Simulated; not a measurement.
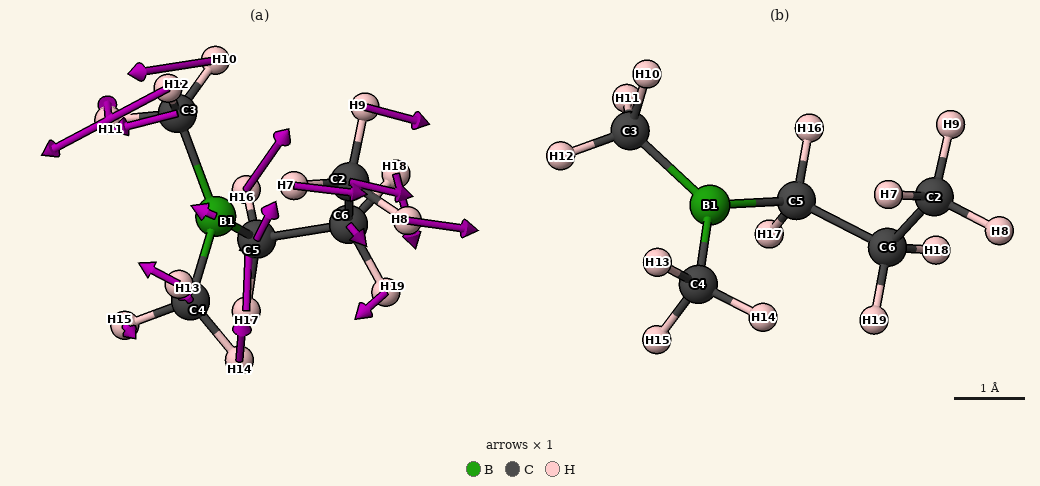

The structure of C5H13B (started from a transition state, displaced along its imaginary mode) before (left) and after (right) a relaxation, at one scale. The purple arrows give the displacements, at their true length.

Style: ball-and-stick. Shown at a tilt.

Method: RKS PBE0-D4/def2-TZVP. Set-up: force threshold 0.005 eV/Å; at most 200 steps.

**Summarise the run.**

The largest move after the best rigid fit is that of H12, 2.30 Å. By element the largest moves are H 2.30 Å, C 1.03 Å, B 0.41 Å. Near-neighbour distances that change, for instance: B1–C2 2.198 → 3.266 Å, B1–C6 1.965 → 2.667 Å, B1–C5 1.469 → 1.572 Å, C2–C6 1.577 → 1.520 Å. Bond angles that change, for instance: B1–C5–C6 81.0° → 119.0°, C6–C2–H7 128.6° → 111.2°, B1–C5–H17 117.5° → 102.7°. Among other motions, groups turn about B1–C3 by about 65°, C5–C6 by about 60°, C2–C6 by about 35°. After 44 accepted moves (48 points after the start) the energy has fallen by 1.441 eV. Largest force component: 2.8 eV/Å at the start, 0.0046 eV/Å at the end. The line search rejected the trial steps at points 8, 15, 24, 31 of the run, counted from 0.

Timing: the PBE0-D4/def2-TZVP run behind this (19 atoms in its input) took 45 s (wall time) on one NVIDIA H100 GPU, with 4 threads of AMD EPYC 7R13. The command was `dft run in.yaml --threads 4 --pin off --events-out ev --progress --plain --max-ram 63488MiB --backend cuda --devices 0, --max-vram 37GiB`. The host and GPU were shared with other jobs. The program was a development build.
